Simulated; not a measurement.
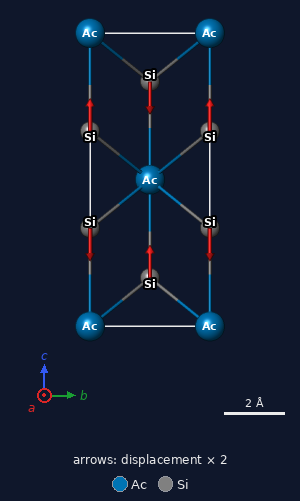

This is a relaxation of solid AcSi$_{2}$ (built on the MoSi2 type) (coarse preliminary run). The starting structure is drawn; red arrows show the displacements (the part carried along by the change of the cell is left out), magnified 2 times.

The picture is a ball-and-stick view of the conventional cell (2 times the calculation's cell), seen along the a axis. Lengths and directions refer to the drawn axes.

The calculation used an electronic-structure code, DFT PBEsol, scalar-relativistic, plane waves, PAW. Set-up: plane-wave cutoff 600 eV; k-point mesh 6 × 6 × 6; occupations gaussian; smearing width 0.05 eV; no spin polarisation; cell relaxed at fixed volume; force threshold 0.04 eV/Å; at most 40 steps.

Which element moves most?

Answer. Silicon: up to 0.56 Å, against 0.00 Å for actinium.

What did the optimiser do to the structure, and how much energy did it gain?

Answer. Over 8 accepted moves (9 points after the start) the energy falls by 362 meV per atom. Largest force component: 0.62 eV/Å at the start, 0.0015 eV/Å at the end. Pressure: −4.00 GPa at the start and −8.95 GPa at the end. The SCF was repeated once at an unchanged geometry on a basis and grid sized afresh for the cell, which shifted the energy by 0.1 meV per atom at most. The largest moves relative to the cell, 0.56 Å, are those of Si atoms. Ac stays in place. The drawn cell changes at constant volume: a = b 4.010 → 3.717 Å (−7.3 %), c 9.814 → 11.419 Å (+16.4 %). Some distances before and after: Si–Si 3.293 → 2.753 Å, Ac–Si 3.264 → 3.590 Å, Ac–Si 3.291 → 3.265 Å. Bond angles that change, for instance: Ac–Si–Ac 120.6° → 94.1°, Ac–Si–Ac 75.8° → 62.4°, Ac–Si–Ac 119.7° → 132.9°. The space group stays I4/mmm (No. 139).

Cost: a run of the PBEsol fixed-volume relaxation behind this (3 atoms in its input) took 39 s of wall time on 4 threads (processor not recorded). The program was a development build.
